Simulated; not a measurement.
# AlBH5NO (SMILES B[NH][AlH][OH]): what the fields show

```xyz
9

B    -0.2891    1.5746   -0.9216
N    -0.3792    0.6729    0.1542
Al    0.3705   -0.9896    0.1757
O     0.0793   -1.8547    1.6432
H     0.3256    1.2403   -1.9101
H    -0.8141    2.6623   -0.8629
H    -0.9045    0.9899    0.9682
H     1.1968   -1.5503   -1.0428
H     0.4147   -2.7454    1.7961
```

Level of theory: RKS B3LYP-D4/cc-pVDZ.

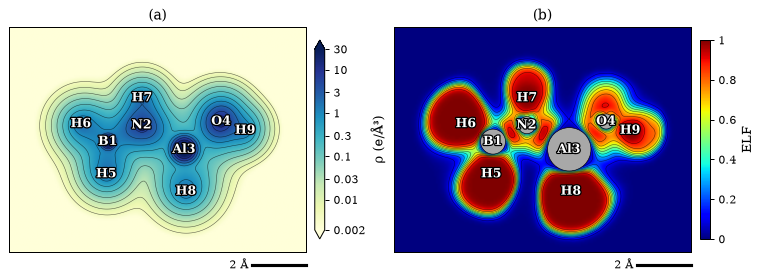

Figure 1. (a) total electron density; (b) ELF on the molecular plane. Grey discs cover the atomic cores in the ELF map.

Interpret the plot.

Answer. The plane passes through B, N, Al, O and H nuclei. B–N (1.41 Å): the density is about 1.9 e/Å³ at the midpoint; the ELF peaks at about 0.95 between the atoms: a shared but strongly polarised pair. Al–O (1.73 Å): the density is about 0.74 e/Å³ at the midpoint; the ELF peaks at about 0.90 in the valence shell of O, 0.6 Å from its nucleus, and is about 0.35 at the midpoint. Al–N (1.82 Å): ρ at the midpoint is about 0.73 e/Å³; the ELF peaks at about 0.95 in the valence shell of N, 0.7 Å from its nucleus, and is about 0.65 at the midpoint. O–H (0.96 Å): ρ is about 3.6 e/Å³ halfway; the ELF climbs to about 1 towards the hydrogen, as it does in any bond to H (an ordinary covalent bond to hydrogen). N–H (1.02 Å): the density is about 2.8 e/Å³ at the midpoint; the ELF climbs to about 1 towards the hydrogen: a covalent bond by its length. The ELF also peaks beside O4, away from the bonds: lone-pair regions.

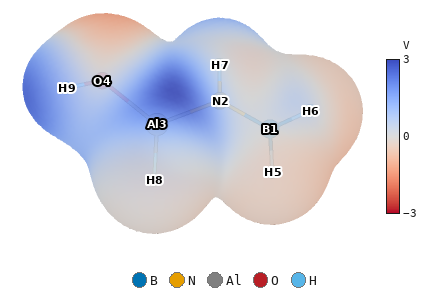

Figure 2. The electrostatic potential painted on the density surface at 0.002 e/bohr³, seen at a tilt; the colour scale runs from red (negative) to blue (positive).

Which sites attract a positive test charge, and which a negative one?

Answer. A positive charge is drawn to the negative regions and a negative charge to the positive ones. The most negative region (about −1.4 V) lies over O4, the most positive (about +2.9 V) over Al3. O4 is a likely acceptor of a hydrogen bond.

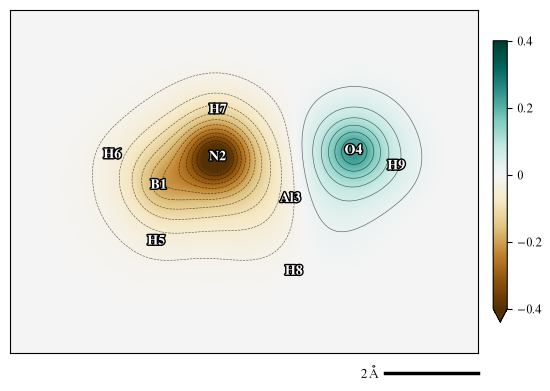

Figure 3. The HOMO on a plane 0.8 Å above the molecular plane (values in Å⁻³ᐟ²; the overall sign is arbitrary).

What is the character of this orbital?

Answer. By Hirshfeld shares it lies mainly on N2 (about 55 %), O4 (about 15 %) and B1 (about 15 %); it changes sign across the molecular plane (π type); π-antibonding (a node) across Al3–O4. Its energy is −8.20 eV.

The B3LYP-D4/cc-pVDZ relaxation behind this (9 atoms in its input) took 36 s (wall time) on one thread of Intel Xeon Platinum 8488C (Sapphire Rapids). Launch command: `dft run input.yaml --threads 1 --pin off --max-ram 2048MiB --backend cpu --events-out ev --progress --plain --runs-dir out`. The host was shared with other jobs. The program was a development build.
